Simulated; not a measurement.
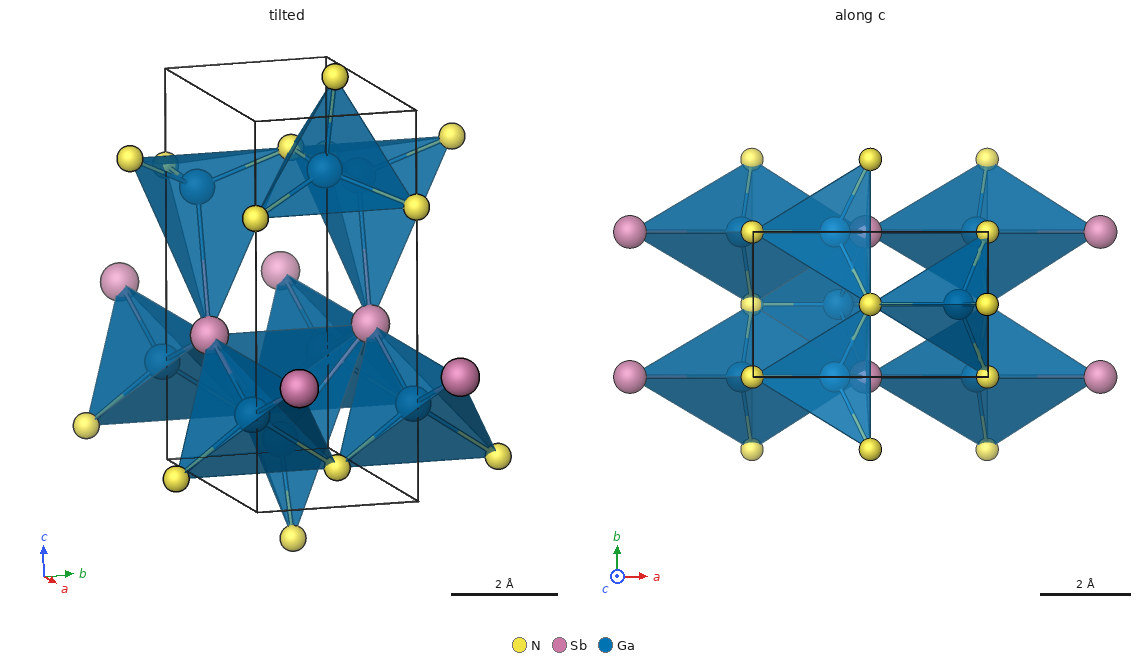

View slightly off an axis and along the c axis, drawn as a polyhedral model. The lines enclose the conventional unit cell; boundary atoms appear with their images. A few atoms beyond the faces are included.

Ga4SbN3, space group Pm (No. 6), a = 5.252 Å, b = 3.237 Å, c = 7.569 Å, α = 90.00°, β = 90.93°, γ = 90.00°. It goes back to a structure type filled with these elements by a generator (whether the compound takes this form wasn't checked). Earlier steps of the study, as a rule a relaxation of our own, may have changed the cell and positions, so they can lie some per cent off the listed ones. An electronic-structure calculation with the program was run on it.

This one geometry was computed with an electronic-structure code (DFT, plane waves, PAW) at three levels of theory: PBE, r2SCAN and PBE with spin-orbit coupling. It was relaxed beforehand with r2SCAN.

Which level gives the highest pressure at this volume, and what does that say about its equilibrium volume?

Highest: PBE (3.9 GPa) and PBE with spin-orbit coupling (3.9 GPa), which points to the largest equilibrium volume. Lowest, with the smallest volume: r2SCAN (-0.1 GPa). Levels within 0.5 GPa of each other can't be told apart.

How does the band gap change with the level of theory?

All levels give a metal, though semilocal functionals underestimate gaps and can close a small one.

Collect the results in a table.

| level | cutoff (eV) | k-mesh of the run's cell | gap (eV) | pressure (GPa) |
| --- | --- | --- | --- | --- |
| PBE | 420 | 6×8×4 | metal | 3.9 |
| r2SCAN | 500 | 6×8×4 | metal | -0.1 |
| PBE with spin-orbit coupling | 420 | 6×8×4 | metal | 3.9 |

Gaps are taken on the k-mesh, the band path or extra points of each run.

Run times: 3 timed runs behind this (inputs of 8 atoms) took 26 s to 2.3 min of wall time each, on 4 threads of Arm Neoverse V1. Of these: PBE band structure, 26 s; r2SCAN single point, 34 s. Launch command: `dft run input.yaml --threads 4 --pin off --max-ram 6451MiB --backend cpu --events-out ev --progress --plain --runs-dir out`. This isn't a like-for-like benchmark. The hosts were shared with other jobs. The program was a development build.
